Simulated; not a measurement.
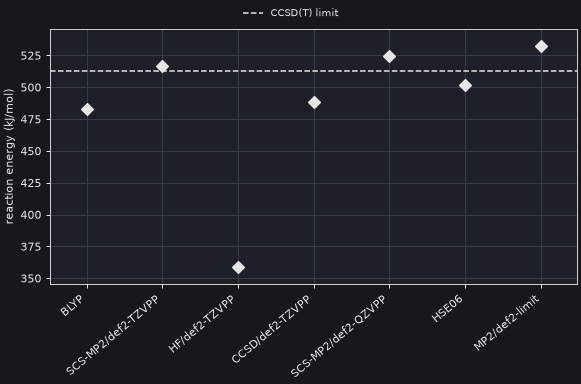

Electronic reaction energy of C₂H₈B₂ (BCBC) → CH₆B₂ (BBC) + CH₂ ([CH2]) [triplet] (SMILES in brackets) at several levels (functionals in def2-TZVPP unless a basis is named), isolated molecules at PBE0-D4 triple-zeta geometries, minima by their frequencies, no zero-point or thermal terms. The line is frozen-core CCSD(T) at the basis limit (MP2 extrapolated from triple and quadruple zeta, plus CCSD(T) less MP2 in a smaller set). The distance of SCS-MP2/def2-TZVPP, CCSD/def2-TZVPP and SCS-MP2/def2-QZVPP to the limit includes basis error. The limit lies 11.2 kJ/mol from CCSD(T)/def2-TZVPP, so the line itself is uncertain by a part of that.

What range do the values span, the line included?

Answer. From 358.9 kJ/mol (HF/def2-TZVPP) to 532.0 kJ/mol (MP2/def2-limit).

Which level comes closest to the line (CCSD(T) limit), and which misses most?

Answer. Closest SCS-MP2/def2-TZVPP (516.5 kJ/mol), against 512.5 kJ/mol; farthest HF/def2-TZVPP (358.9 kJ/mol).

Caveats: one conformer of each flexible molecule; other spin states of the triplet species weren't compared here.
